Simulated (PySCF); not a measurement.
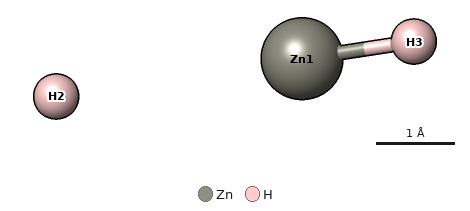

*The structure (ball-and-stick view, seen at a tilt; atoms are numbered from 1 in the order of the input). Sticks mark near contacts.*

Bond lengths as drawn: H–Zn 1.54 Å.

# ZnH2: single-point calculation

- system: ZnH2
- method: PBE0/STO-3G, UKS (PySCF 2.14.0)

A bond length was changed on purpose from its optimised value.

Log
```
WARN: HOMO -0.0705470558923452 >= LUMO -0.0705470474263782

SCF not converged.
SCF energy = -1759.21117054972 after 50 cycles  <S^2> = 1.3603386  2S+1 = 2.5379823

WARN: HOMO 0.0971401193169541 >= LUMO 0.0887160994004224

converged SCF energy = -1759.41165475871  <S^2> = 1.7561735  2S+1 = 2.8327891
<class 'pyscf.soscf.newton_ah.SecondOrderUKS'> wavefunction is stable in the internal stability analysis
E(PBE0) = -1759.411654759
```

The run was set up as follows.

Input file (run.py)
```python
from pyscf import gto, dft

system = gto.M(
    atom='''
Zn  -0.716866  -1.636574  -0.568285
H    0.590600   1.324200   0.465500
H   -1.311066  -2.982374  -1.038285
''',
    basis='sto-3g',
    max_memory=1860,
    verbose=3,
    spin=0,
)

mf = dft.UKS(system)
mf.xc = 'pbe0'
mf.conv_tol = 1e-10
mf.grids.level = 5
mf.kernel()
if not mf.converged:
    mf = mf.newton().run(mf.mo_coeff, mf.mo_occ)
for _ in range(3):
    mo, _, stable, _ = mf.stability(return_status=True)
    if stable:
        break
    mf.kernel(mf.make_rdm1(mo, mf.mo_occ))

e_final = mf.e_tot
print('E(%s) = %.9f' % ('PBE0', e_final))
```

Run as:
```bash
OMP_NUM_THREADS=1 python run.py
```

Key numbers

- outcome: converged
- total energy: −1759.411655 hartree
- basis functions: 20
- ⟨S²⟩: 1.756
- HOMO: −1.96 eV
- LUMO: 0.82 eV
- dipole moment: 0.44 D
- hardware: 1 thread of Intel Xeon (Granite Rapids), 16 GiB of memory available, shared host
- wall time: 52 s
- peak memory: 0.3 GiB

Also noted for this run: spin contamination. ⟨S²⟩ is 1.76 against 0.00 for a pure state: the solution is spin-contaminated.
